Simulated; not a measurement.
```sh
dft run in.yaml --threads 4 --pin off --events-out ev --progress --plain --max-ram 46080MiB --backend cuda --devices 0, --max-vram 37GiB
```

```yaml
crystal:
  periodic: [false, false, false]
  atoms:
    - {symbol: Si, position_ang: [-0.699368, 0.504673, 1.292320]}
    - {symbol: N, position_ang: [0.763708, -0.631141, 1.273649]}
    - {symbol: Si, position_ang: [0.747897, -1.905480, -0.014260]}
    - {symbol: N, position_ang: [-0.987600, 0.760926, -0.389886]}
    - {symbol: Si, position_ang: [-0.172905, 1.767884, -1.614061]}
    - {symbol: O, position_ang: [-1.952726, -0.381500, 1.934716]}
    - {symbol: H, position_ang: [1.519409, 0.184469, 1.030759]}
    - {symbol: Cl, position_ang: [2.056299, 1.747123, 0.582486]}
    - {symbol: H, position_ang: [0.977888, -0.996456, 2.205222]}
    - {symbol: H, position_ang: [-0.634110, -2.456123, -0.116977]}
    - {symbol: H, position_ang: [1.675459, -2.976626, 0.448682]}
    - {symbol: H, position_ang: [1.203142, -1.298814, -1.286445]}
    - {symbol: H, position_ang: [-1.965984, 0.623276, -0.641198]}
    - {symbol: H, position_ang: [1.028487, 1.112819, -2.192095]}
    - {symbol: H, position_ang: [0.070524, 3.169445, -1.190002]}
    - {symbol: H, position_ang: [-1.214607, 1.792023, -2.698404]}
    - {symbol: H, position_ang: [-2.415413, -1.016598, 1.375595]}
basis:
  gaussian: {orbitals: def2-SVP}
magnetization: {spin_polarized: true, initial_magnetization: 1}
hamiltonian: {xc: pbe0, dispersion: d4}
phonons: {}
scf: {lower_state_search: off}
```

Geometry: start.

Work out the structure from the coordinates.

The species is ClH10N2OSi3. Judged by distances it falls into 2 fragments: H10N2OSi3, Cl. It is an open-shell species. Coordination, clear cases only: 1 Si trigonal pyramidal; 2 Si tetrahedral; 1 O bent.

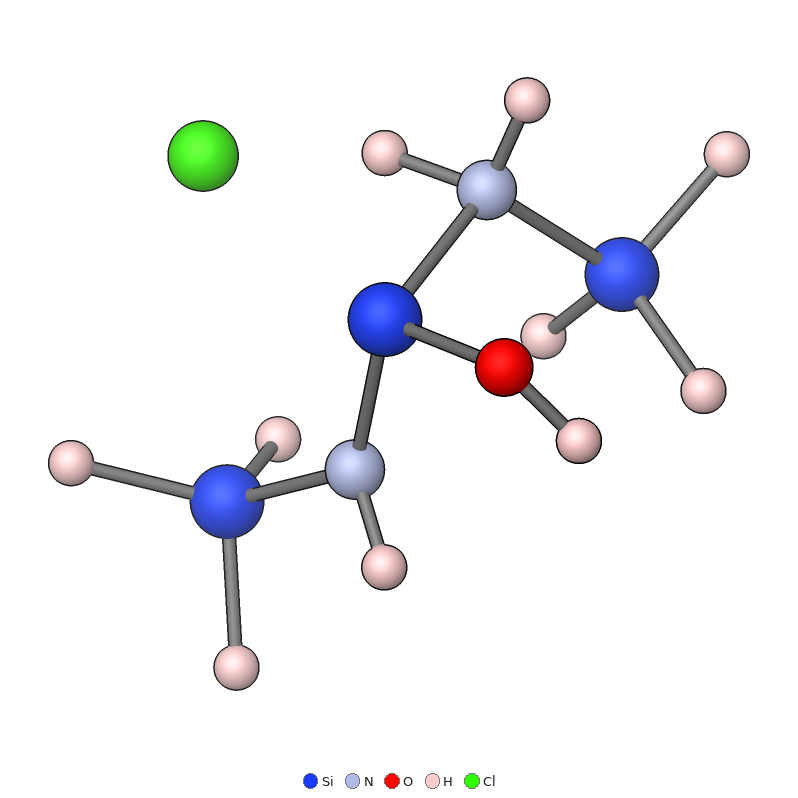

Run time: the PBE0-D4/def2-SVP run behind this (17 atoms in its input) took 3.1 min on one NVIDIA H100 GPU, with 4 threads of AMD EPYC 7R13. The host and GPU were shared with other jobs. The program was a development build.
